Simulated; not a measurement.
**NiO2 monolayer (1T): phonon inputs changed**

Which inputs matter for the phonons of NiO2 monolayer (1T), and which break the run?

Main program and level: unnamed code; DFT PBEsol, scalar-relativistic, plane waves, PAW.

## Step 1: The starting structure

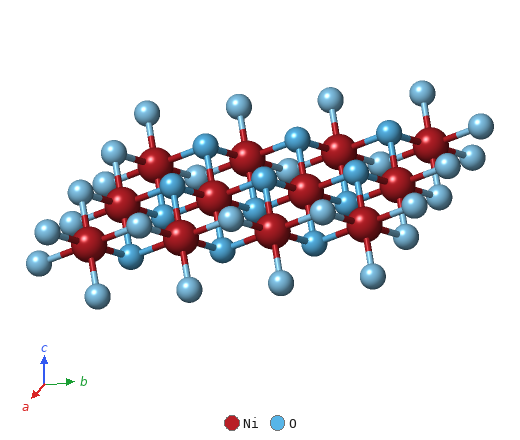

The cell as given, from a free direction (nickel red, oxygen blue). 2×3×1 cells are drawn. Some periodic images of atoms are drawn too.

The cell holds 3 atoms: 1 Ni and 2 O. Cell: a = 2.783 Å, b = 2.783 Å, c = 28.308 Å, α = 90.0°, β = 90.0°, γ = 120.0°. Vacuum lies along c.

## Step 2: Modes at Γ

The cell comes from relaxations at this level that are not shown. The zone centre comes first: it holds the modes that light can see, as far as symmetry allows. The response to a homogeneous field gives the Born charges and the dielectric tensor, and its change with displacement the Raman tensors.

File input.yaml:

```yaml
crystal:
  lattice:
    - [2.7833748402, 0.0, 0.0]
    - [-1.3916874201, 2.4104733198, 0.0]
    - [0.0, 0.0, 28.308]
  atoms:
    - { symbol: Ni, position: [0.0, 0.0, 0.3532570298] }
    - { symbol: O, position: [0.3333333333, 0.6666666667, 0.386228826] }
    - { symbol: O, position: [0.6666666667, 0.3333333333, 0.3202852336] }
  periodic: [true, true, false]
kpoints:
  mp_grid: { grid: [12, 12, 1] }
hamiltonian:
  xc: pbesol
scf:
  occupations: { method: fixed }
output:
  eigenvalues: true
phonons:
  method: dfpt
  dielectric: true
  raman: true
```

Launch:

```console
dft run input.yaml --threads 4 --pin off --max-ram 14336MiB --backend cpu --events-out ev --progress --plain --runs-dir out
```

Numbers of over 12 decimals in the logs are rounded to 6 here.

The program printed:

```text
Warning: phonons.dielectric: true without phonons.rigid_motions: the static dielectric tensor ε⁰ will be withheld (ε∞, Z* and the rows of modes are given); for a crystal or a slab, whose only rigid motions are the translations, set phonons.rigid_motions: translations
Warning: crystal.symmetry: narrowed to the stabiliser of the run's FFT grids — unitary ops 12 → 6. A phonons.method: dfpt run fills in the rows of the dynamical matrix that it does not solve by its symmetry operations, which is exact only for operations that map its FFT grids onto themselves: filled in by any other, the frequencies could depend on the order in which like atoms are typed, or, by more than the grids' own error, on where the crystal sits among the grids' points. Excluded: 6 operations. The run can therefore solve more perturbations, solve them on more k-points, or both, and cost more. [rest of the remark cut]
Engine: dft, aarch64-unknown-linux-gnu
Pseudopotentials: kind: paw
Pseudopotential: Ni, paw, valence charge 18, recommended cutoff 420 eV (normal), Ni.paw
Pseudopotential: O, paw, valence charge 6, recommended cutoff 420 eV (normal), O.paw
Functional definition: PBEsol
  exchange = pbesol_x
  correlation = pbesol_c
Crystal: 3 atoms, lattice volume = 189.925 Å³
Basis set: ecut = 420 eV, 3755 PW (Γ), exchange–correlation on 40×40×384 points (8 copies of the dense FFT grid, shifted against one another)
Bands: 19, of which v1, the nominal top of the filled ones, is band 15 counted from 1 (14 counted from 0)
Symmetry: 12 space group operations
k-points: 43 of 144 (irreducible under 2 space group operations, time reversal used)
Non-local potential: Ni, projectors of the file, l = 0: 3, l = 1: 2, l = 2: 3, l = 3: 1
Non-local potential: O, projectors of the file, l = 0: 2, l = 1: 2, l = 2: 1
PAW form: soft (Blöchl's): semilocal exchange-correlation on the pseudo side does not see the compensation charge
PAW frozen core: Ni, regenerated for the run's functional, and the local potential with it (the file was generated under x = pbe(κ = 0.804, μ = 0.219515), c = pbe(β = 0.066725))
PAW frozen core: O, regenerated for the run's functional, and the local potential with it (the file was generated under x = pbe(κ = 0.804, μ = 0.219515), c = pbe(β = 0.066725))
PAW one-centre angular grid: Ni, 590 points (default); XC on 64 Gauss nodes
PAW one-centre angular grid: O, 110 points (default); XC on 64 Gauss nodes
Initial density: superposition of atomic densities (neutral atoms: chi_scale 0, normalization atom), corrected by the library's trained network
Initial wavefunctions: pseudopotential atomic-orbital guess
Functional: x = pbesol(κ = 0.804, μ = 0.123457), c = pbesol(β = 0.046)
SCF iter   1: F=—  HF=-6923.851615 eV  |F-HF|=—  |Δ(HF+E_count)|=         —  Δρ=6.42e-3  dr2=3.99e-2  ethr=1.77e-3  ⟨swp⟩=6.4  Hψ=4409  notcnv=0  defer=86
preconditioner: auto → Resta (q_TF=auto, 2.006 Å⁻¹)  ε∞=2.1  [insulator: Δε(μ)=1.349 eV  Ē_g=12.058 eV  n_scr=18 (ndim 8)  ℏωp=12.6 eV  f_vac=0.832  ε∞_Penn≈2.1  vacuum switching on, ρ_ref=1.1e-2 e/Å³]
SCF iter   2: F=—  HF=-6923.836489 eV  |F-HF|=—  |Δ(HF+E_count)|=   1.51e-2  Δρ=1.32e-3  dr2=9.05e-4  ethr=1.33e-4  ⟨swp⟩=3.2  Hψ=2207  notcnv=0  defer=86
SCF iter   3: F=—  HF=-6923.836915 eV  |F-HF|=—  |Δ(HF+E_count)|=   4.26e-4  Δρ=9.96e-4  dr2=1.31e-3  ethr=3.02e-6  ⟨swp⟩=3.6  Hψ=1987  notcnv=0  defer=86
SCF iter   4: F=—  HF=-6923.837079 eV  |F-HF|=—  |Δ(HF+E_count)|=   1.64e-4  Δρ=1.46e-3  dr2=2.73e-3  ethr=3.02e-6  ⟨swp⟩=3.0  Hψ=1817  notcnv=0  defer=86
SCF iter   5: F=—  HF=-6923.836847 eV  |F-HF|=—  |Δ(HF+E_count)|=   2.32e-4  Δρ=1.10e-4  dr2=7.82e-6  ethr=3.02e-6  ⟨swp⟩=3.2  Hψ=1358  notcnv=0  defer=86
SCF iter   6: F=—  HF=-6923.836864 eV  |F-HF|=—  |Δ(HF+E_count)|=   1.76e-5  Δρ=9.69e-5  dr2=1.02e-5  ethr=2.61e-8  ⟨swp⟩=3.2  Hψ=1914  notcnv=0  defer=86
SCF iter   7: F=—  HF=-6923.836863 eV  |F-HF|=—  |Δ(HF+E_count)|=   1.61e-6  Δρ=1.58e-5  dr2=1.53e-7  ethr=2.61e-8  ⟨swp⟩=3.0  Hψ=1491  notcnv=0  defer=86
SCF iter   8: F=—  HF=-6923.836935 eV  |F-HF|=—  |Δ(HF+E_count)|=   7.27e-5  Δρ=2.01e-6  dr2=3.53e-9  ethr=5.11e-10  ⟨swp⟩=3.3  Hψ=1866  notcnv=0  defer=86
SCF iter   9: F=—  HF=-6923.836935 eV  |F-HF|=—  |Δ(HF+E_count)|=  7.54e-10  Δρ=1.33e-6  dr2=1.27e-9  ethr=1.18e-11  ⟨swp⟩=3.8  Hψ=2073  notcnv=0  defer=86
SCF iter  10: F=-6923.836935 eV  HF=-6923.836935 eV  |F-HF|=4.91e-11  |Δ(HF+E_count)|=  2.02e-10  Δρ=9.48e-8  dr2=2.10e-11  ethr=1.00e-12  ⟨swp⟩=21.9  Hψ=9545  notcnv=0
SCF 1 converged in 10 iterations: F = -6923.836935 eV  dr2 = 2.10e-11
  greatest PAW one-centre occupation: 1.000 electrons in one spin orbital (limit 2), on the Ni atom at site 0 (counted from 0), in its partial waves of l = 0
DFPT response loops at Γ: preconditioner auto → none (the input reference at scf.mixing.eps_inf says where Resta's filter doesn't serve); β = 0.50; Broyden in place of MSR1
── the response to a field inside a basis, on 18×18×2 k-points: an SCF that follows is theirs, and a resumed run solves both again ──
Bands: 16, of which v1, the nominal top of the filled ones, is band 15 counted from 1 (14 counted from 0)
k-points: 171 of 648 (irreducible under 2 space group operations, time reversal used)
Initial density: handed on by an earlier stage of this run
Initial wavefunctions: pseudopotential atomic-orbital guess (no wavefunctions were taken with the density)
Eigensolver: Dense (171 Hₖ)
SCF iter   1: F=—  HF=-6923.832561 eV  |F-HF|=—  |Δ(HF+E_count)|=         —  Δρ=2.50e-4  dr2=2.09e-5  ethr=1.00e-1
preconditioner: auto → Resta (q_TF=auto, 2.006 Å⁻¹)  ε∞=4.0  [insulator: Δε(μ)=1.297 eV  Ē_g=7.322 eV  n_scr=18 (ndim 8)  ℏωp=12.6 eV  f_vac=0.832  ε∞_Penn≈4.0  vacuum switching on, ρ_ref=3.9e-3 e/Å³]
SCF iter   2: F=—  HF=-6923.832568 eV  |F-HF|=—  |Δ(HF+E_count)|=   7.15e-6  Δρ=2.23e-4  dr2=6.10e-5  ethr=6.97e-8
SCF iter   3: F=—  HF=-6923.832583 eV  |F-HF|=—  |Δ(HF+E_count)|=   1.51e-5  Δρ=3.45e-4  dr2=1.54e-4  ethr=6.97e-8  recentre
SCF iter   4: F=—  HF=-6923.832565 eV  |F-HF|=—  |Δ(HF+E_count)|=   1.77e-5  Δρ=2.07e-5  dr2=3.48e-7  ethr=6.97e-8
SCF iter   5: F=—  HF=-6923.832565 eV  |F-HF|=—  |Δ(HF+E_count)|=   1.22e-7  Δρ=1.13e-5  dr2=1.97e-7  ethr=1.16e-9
SCF iter   6: F=—  HF=-6923.832566 eV  |F-HF|=—  |Δ(HF+E_count)|=   2.37e-8  Δρ=1.24e-6  dr2=3.09e-9  ethr=6.55e-10
SCF iter   7: F=—  HF=-6923.832566 eV  |F-HF|=—  |Δ(HF+E_count)|=   1.70e-8  Δρ=1.06e-6  dr2=1.58e-9  ethr=1.03e-11
SCF iter   8: F=—  HF=-6923.832566 eV  |F-HF|=—  |Δ(HF+E_count)|=   6.49e-9  Δρ=3.14e-7  dr2=1.38e-10  ethr=5.28e-12
SCF iter   9: F=-6923.832566 eV  HF=-6923.832566 eV  |F-HF|=3.64e-11  |Δ(HF+E_count)|=  5.91e-11  Δρ=6.24e-8  dr2=5.76e-12  ethr=1.00e-12
SCF 1 converged in 9 iterations: F = -6923.832566 eV  dr2 = 5.76e-12
  greatest PAW one-centre occupation: 1.000 electrons in one spin orbital (limit 2), on the Ni atom at site 0 (counted from 0), in its partial waves of l = 1
DFPT response loops at Γ: mixed as the last ones told, above
DFPT response loops at Γ: mixed as the last ones told, above
SCF converged after 10 iterations
Free energy (F): -6923.836935 eV
Harris-Foulkes:  -6923.836935 eV  (|F-HF|=4.91e-11)
Internal energy: -6923.836935 eV  (E = F + TS)
E sigma→0 (E₀):  -6923.836935 eV
Fermi energy:    -8.055395 eV
--- Per-component energies (eV) ---
  E_band       = -960.317432
  E_kinetic    = 623.845533
  E_local      = -80366.092789  (includes V_loc(G=0)·N_el)
  E_nonlocal   = 723.358634
  E_hartree    = 39463.161788
  E_xc         = -228.971019
  E_vxc        = -294.659221  (∫ρ·V_xc dr)
  E_paw        = -1887.555129  (= ΣΔE_a)
  E_vpaw       = -573.097410  (= ΣTr[D̂ρ^β])
  E_aug_tail   = 0.004805  (compensation charges beyond the density's cutoff)
  E_ewald      = 34748.143377
  E_core_change = 0.267865  (= ΣΔE_core)
  E_smearing   = -0.000000  (= −TS)
  E_closure    = 0.000000  (closes the sum)
  Σ components = -6923.836935   (vs F -6923.836935, Δ=0.00e0)
--- Band table (eV; the first three rows and the last of 43) ---
  k-point 0: bands = [... 11 lower, -9.3875, -9.0480, -9.0480, -8.1283, -5.5977, -5.5977, -0.6932, -0.2672]
  k-point 1: bands = [... 11 lower, -9.2465, -9.1438, -8.8957, -8.0673, -5.8401, -5.6547, -0.4659, -0.0953]
  k-point 2: bands = [... 11 lower, -9.3403, -8.8428, -8.7123, -8.0755, -6.3899, -5.7717, 0.1521, 0.4118]
  k-point 42: bands = [... 11 lower, -10.1459, -9.4896, -9.0553, -8.3597, -6.4018, -6.3250, 4.0789, 4.1440]
--- Phonons (Γ-DFPT): 6 representative perturbations + reference, on 43 of 144 k-points (Σ response iterations 33) ---
  ASR residual: 2.024e-4 → 0.000e0 eV/Å²; symmetrization residual: 4.237e-6 eV/Å²
  The last average, over the group as it would stand without the narrowing to the FFT grids, took up to 9.147e-7 eV/Å² of the zone centre's force constants
  ASR residual per site (eV/Å²): 2.02e-4 1.04e-4 1.03e-4
  Γ frequencies (cm⁻¹): 0.00 0.00 0.00 496.92 496.92 571.89 577.99 577.99 659.19
  ε∞ (high-frequency dielectric tensor):
        3.188967    -0.000000    -0.000000
       -0.000000     3.188967    -0.000000
       -0.000000     0.000000     1.107258
  α∞ (the layer's polarisability for a field applied outside it; Å, Gaussian; ε∞ is over the cell's 28.308 Å):
        4.931041    -0.000000    -0.000000
       -0.000000     4.931041    -0.000000
       -0.000000     0.000000     0.241618
  ε⁰ (static dielectric tensor): not given — the deck does not say what the cell's rigid motions are, and on a molecule in a box or a wire the rigid rotations would enter the sum over the modes at Γ. For a crystal or a slab, whose only rigid motions are the translations, set phonons.rigid_motions: translations.
  Born effective charges Z* (e; rows j = field, columns β = displacement):
    site 0:
         3.69228   -0.00000   -0.00000
        -0.00000    3.69228   -0.00000
        -0.00000    0.00000    0.19115
    site 1:
        -1.84614    0.00000    0.00000
         0.00000   -1.84614    0.00000
         0.00000   -0.00000   -0.09558
    site 2:
        -1.84614    0.00000    0.00000
         0.00000   -1.84614    0.00000
         0.00000   -0.00000   -0.09558
  Z* charge neutrality: 1.506e-3 e pre-enforcement
  solved inside a basis spanned on kpoints, on 18×18×2 k-points: ε∞ is read to err by 9.5e-3, Z* by 2.1e-2 e (field_mesh: kpoints solves on kpoints); Z* is corrected for what the basis lacks
  Raman tensors (in the event stream and the table raman_tensors.tsv): an entry may err by 1.3e-1 Å², one of the second-order susceptibility by 1.2e-19 pm/V (basis, points and sum rule); their sum over the sites missed zero by 1.776e-15 Å² ahead of its enforcement
  optical modes at Γ without the LO–TO term, one row a degenerate level:
      ω (cm⁻¹)  modes    IR ((D/Å)²/amu)  static Raman (Å⁴/amu)  depolarisation
        496.92      2             0.0000               332.6360           0.750
        571.89      1             0.0000               100.1300           0.099
        577.99      2            30.3764                 0.0000               —
        659.19      1             0.0407                 0.0000               —
```

Run time: 5.4 min. Hardware: 4 threads of Arm Neoverse V2, shared host; peak memory 2.2 GiB; 21 min of CPU time.

Reading the cycles: dr2 is the Hartree energy of the density residual (eV), the measure of convergence; HF is the Harris–Foulkes estimate of the energy, which meets the free energy F at convergence.

This run has no spin polarisation, although Ni can carry a moment.

Numbers from this step:

```yaml
gap_on_the_k_mesh: 1.303 eV
sum_rule_residual_before_enforcement: 2.02e-4 eV/Å²
miss_of_the_charge_sum_rule: 0.001506 e
estimated_error_of_the_dielectric_tensor: 0.009549
estimated_error_of_the_born_charges: 0.02107 e
point_group: -3m
area_per_atom: 2.236 Å²
highest_optical_mode_at_the_zone_centre_no_lo_to_term: 659.2 cm⁻¹
lowest_optical_zone_centre_mode: 496.9 cm⁻¹
largest_born_charge_third_of_the_trace: 2.525 e
```

Without the LO-TO term. Patterns of degenerate modes are one choice out of their space. The modes at Γ (shares of kinetic energy by element, %):

| mode | frequency (cm⁻¹) | symmetry | Ni % | O % |
| --- | --- | --- | --- | --- |
| 1 | 0.0 | acoustic | 65 | 35 |
| 2 | 0.0 | acoustic | 65 | 35 |
| 3 | 0.0 | acoustic | 65 | 35 |
| 4 | 496.9 | Eg | 0 | 100 |
| 5 | 496.9 | Eg | 0 | 100 |
| 6 | 571.9 | A1g | 0 | 100 |
| 7 | 578.0 | Eu | 35 | 65 |
| 8 | 578.0 | Eu | 35 | 65 |
| 9 | 659.2 | A2u | 35 | 65 |

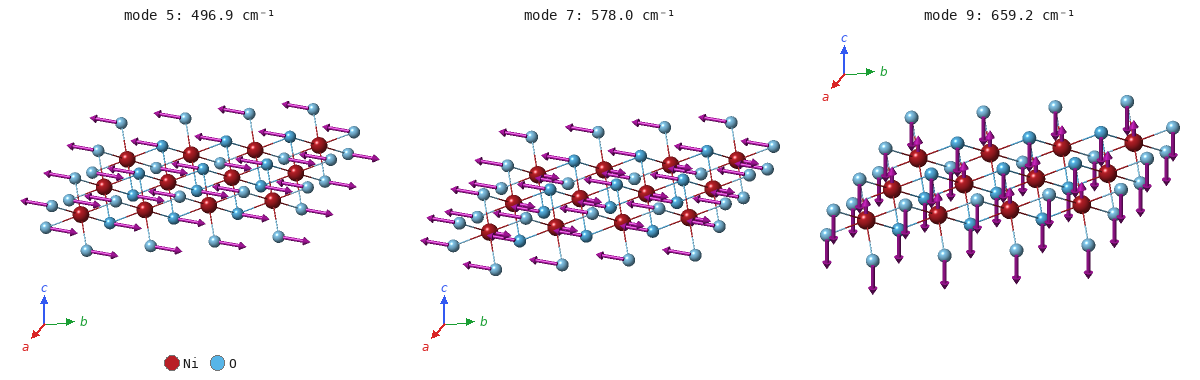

Displacement patterns of modes 5, 7 and 9 at Γ; arrows are exaggerated. 2×3×1 cells are drawn. Some periodic images of atoms are drawn too.

Before it was imposed, the acoustic sum rule was missed by 2.0e-4 eV/Å² and the charge sum rule by 0.0015 e. Small misses are needed for a sound result but don't prove that mesh and cutoff are converged. The lowest optical mode is real, 497 cm⁻¹.

## Step 3: The dispersion

Stability and thermal properties need the whole zone. Linear response on a 6×6×1 q mesh gives force constants as far as a supercell of that size would, and the tensors from the zone-centre run are typed in so that the long-range dipole term is interpolated apart.

input.yaml, the sections that differ from step 2:

```yaml
phonons:
  method: dfpt
  qmesh: [6, 6, 1]
  temperatures: { t_max: 1000, t_step: 50 }
  qpath:
    path:
      - [0.0, 0.0, 0.0]
      - [0.5, 0.0, 0.0]
      - [0.33333333, 0.33333333, 0.0]
      - [0.0, 0.0, 0.0]
    npoints: 10
  isolated: true
  non_analytic_term:
    high_frequency_dielectric_tensor: [[3.189, 0.0, 0.0], [0.0, 3.189, 0.0], [0.0, 0.0, 1.1073]]
    born_effective_charges:
      - { species: Ni, tensor: [[3.6923, 0.0, 0.0], [0.0, 3.6923, 0.0], [0.0, 0.0, 0.1912]] }
      - { species: O, tensor: [[-1.8461, 0.0, 0.0], [0.0, -1.8461, 0.0], [0.0, 0.0, -0.0956]] }
      - { species: O, tensor: [[-1.8461, 0.0, 0.0], [0.0, -1.8461, 0.0], [0.0, 0.0, -0.0956]] }
    source: "zone-centre run at this cell"
# crystal, kpoints, hamiltonian, scf, output: as in step 2
```

The program printed:

```text
Warning: phonons: the dynamical matrix that this run interpolates holds no multipole term above the dipole-dipole one, and a site of this crystal is no centre of inversion, so its interpolated transverse optical and acoustic branches and sound speeds can stay off near Gamma, and the density of states and the thermodynamics with them. What a run solves at a wave vector of phonons.qpoints, Gamma apart, where the deck admits one, is free of this, and under fd what a larger phonons.supercell samples
[...]
Crystal: 3 atoms, lattice volume = 189.925 Å³
Basis set: ecut = 420 eV, 3755 PW (Γ), exchange–correlation on 40×40×384 points (8 copies of the dense FFT grid, shifted against one another)
Bands: 19, of which v1, the nominal top of the filled ones, is band 15 counted from 1 (14 counted from 0)
Symmetry: 12 space group operations
k-points: 19 of 144 (irreducible under 6 space group operations, time reversal used)
[...]
SCF iter   1: F=—  HF=-6923.851426 eV  |F-HF|=—  |Δ(HF+E_count)|=         —  Δρ=6.42e-3  dr2=3.98e-2  ethr=1.77e-3  ⟨swp⟩=6.3  Hψ=1937  notcnv=0  defer=38
[...]
SCF iter  11: F=-6923.836935 eV  HF=-6923.836935 eV  |F-HF|=3.64e-11  |Δ(HF+E_count)|=  1.64e-11  Δρ=2.12e-8  dr2=1.02e-12  ethr=1.00e-12  ⟨swp⟩=21.6  Hψ=3515  notcnv=0
SCF 1 converged in 11 iterations: F = -6923.836935 eV  dr2 = 1.02e-12
[...]
NSCF: frozen V_eff on 19 k-points
[...]
DFPT response loops at q = (0, 0, 0) (fractional): preconditioner auto → none (the input reference at scf.mixing.eps_inf says where Resta's filter doesn't serve); β = 0.50; Broyden in place of MSR1
[...]
SCF converged after 11 iterations
Free energy (F): -6923.836935 eV
[...]
Internal energy: -6923.836935 eV  (E = F + TS)
E sigma→0 (E₀):  -6923.836935 eV
Fermi energy:    -8.055390 eV
[...]
--- Band table (eV; the first three rows and the last of 19) ---
  k-point 0: bands = [... 11 lower, -9.3875, -9.0480, -9.0480, -8.1283, -5.5977, -5.5977, -0.6932, -0.2672]
  k-point 1: bands = [... 11 lower, -9.2465, -9.1438, -8.8957, -8.0673, -5.8401, -5.6546, -0.4659, -0.0953]
  k-point 2: bands = [... 11 lower, -9.3403, -8.8428, -8.7123, -8.0755, -6.3899, -5.7717, 0.1521, 0.4118]
  k-point 18: bands = [... 11 lower, -10.8432, -9.7468, -8.6819, -8.6819, -6.3891, -6.3891, 6.5088, 6.6262]
--- Phonons (Γ-DFPT): 6 representative perturbations + reference (Σ response iterations 32) ---
  ASR residual: 4.893e-5 → 0.000e0 eV/Å²; symmetrization residual: 2.236e-6 eV/Å²
[...]
ASR residual per site (eV/Å²): 4.89e-5 2.25e-5 1.82e-5
  Γ frequencies (cm⁻¹): 0.00 0.00 0.00 496.92 496.92 571.89 577.99 577.99 659.19
--- Phonons (arbitrary-q DFPT): 7 irreducible q on the 6×6×1 mesh ---
  q = [0.0000, 0.0000, 0.0000] (star 1, of the zone-centre solve; hermiticity 1.35e-7, symmetrization 1.10e-13, taken by the last average 3.66e-8): -0.00 0.00 0.00 496.92 496.92 571.89 577.99 577.99 659.19
  q = [0.0000, 0.1667, 0.0000] (star 6, 9 solved perturbations on 78 of 144 k-point pairs; hermiticity 1.17e-7, symmetrization 2.13e-11, taken by the last average 3.35e-8): 51.69 118.30 186.52 508.99 522.55 568.88 578.45 615.63 641.79
[...]
q = [0.1667, 0.1667, 0.0000] (star 6, 6 solved perturbations in 666 linear systems a pass and spin channel, the states on 144 of 144 k-point pairs; hermiticity 8.65e-8, symmetrization 3.03e-11, taken by the last average 3.98e-8): 125.23 216.91 303.41 531.64 531.90 552.41 587.46 593.46 622.25
[...]
sum rule: each row above includes the acoustic sum rule's correction from the zone centre's row sums; it moved no ω² by more than (0.62 cm⁻¹)²
  mesh force constants: q→R imaginary residual 1.28e-18; ASR residual 4.893e-5 → 0.000e0 eV/Å²; symmetrization residual 4.263e-14 eV/Å²
  interpolated dispersion: 31 rows × 9 modes
  density of states and harmonic sums: on the 30×30×1 q-mesh, interpolated from the force constants of a 6×6×1 supercell (with the dipole–dipole term of supplied tensors)
  largest difference from the sums on the solved wave vectors: F 2.52e-2 eV, S 3.22e-5 and C_V 6.87e-6 eV/K
  zero-point energy: 0.255627 eV/cell   skipped modes (ω ≤ 0): 3   left out of the sums: 3.70e-4 of the cell's modes: C_V's classical limit lies that fraction below 3 k_B per atom; for a crystal, a wire or a layer, F and S can be off by more, and a phonons.interpolated_qmesh denser along its periods is the remedy for the sampling
```

Elapsed: 6.7 min, on 4 threads; peak memory 1.4 GiB; 26 min of CPU time.

This step gave:

* sum-rule residual before enforcement: 4.89e-5 eV/Å²
* lowest frequency on the path: 0 cm⁻¹
* highest frequency on the path or at a solved wavevector: 659.2 cm⁻¹
* mean frequency: 458.1 cm⁻¹
* lowest mode on the q mesh (acoustic modes at Γ apart): 51.69 cm⁻¹
* zero-point energy per atom: 85.21 meV
* heat capacity at 300 K: 16.64 J/(mol atoms K)
* vibrational entropy at 300 K: 13.13 J/(mol atoms K)

Frequencies (cm⁻¹) solved at each irreducible wavevector; negative means imaginary. Frequencies by wavevector, by row:

| q in reciprocal lattice units | star | mode 1 | mode 2 | mode 3 | mode 4 | mode 5 | mode 6 | mode 7 | mode 8 | mode 9 |
| --- | --- | --- | --- | --- | --- | --- | --- | --- | --- | --- |
| 0 0 0 | 1 | 0 | 0 | 0 | 496.9 | 496.9 | 571.9 | 578 | 578 | 659.2 |
| 0 0.1667 0 | 6 | 51.7 | 118.3 | 186.5 | 509 | 522.5 | 568.9 | 578.5 | 615.6 | 641.8 |
| 0 0.3333 0 | 6 | 164 | 234 | 348.7 | 505.1 | 523.5 | 561.2 | 564.7 | 596.1 | 634.8 |
| 0 -0.5 0 | 3 | 239.2 | 301.5 | 444.1 | 455.5 | 468.8 | 569.9 | 578.8 | 586 | 629.7 |
| 0.1667 0.1667 0 | 6 | 125.2 | 216.9 | 303.4 | 531.6 | 531.9 | 552.4 | 587.5 | 593.5 | 622.2 |
| 0.1667 0.3333 0 | 12 | 216.3 | 320.3 | 412 | 484.4 | 504.7 | 564 | 583.6 | 595.6 | 607.7 |
| 0.3333 0.3333 0 | 2 | 239.7 | 403.2 | 403.2 | 498.9 | 498.9 | 536.4 | 594.2 | 594.2 | 597.5 |

Symmetry leaves 7 wavevectors to solve. The lowest mode among them, the acoustic zeros apart, lies at q = (0, 0.167, 0) and is real, 51.7 cm⁻¹.

(Part 1 of 2 ends here.)

[Logs are printed without paths, hosts, clocks, repeated set-up lines and the standing remarks that a program may print on its own settings, such as how far it seeks lower states.]

[Hosts, paths, dates, database ids (printed as entryN), source tags and the programs' standing remarks are cut or masked in the printed files.]
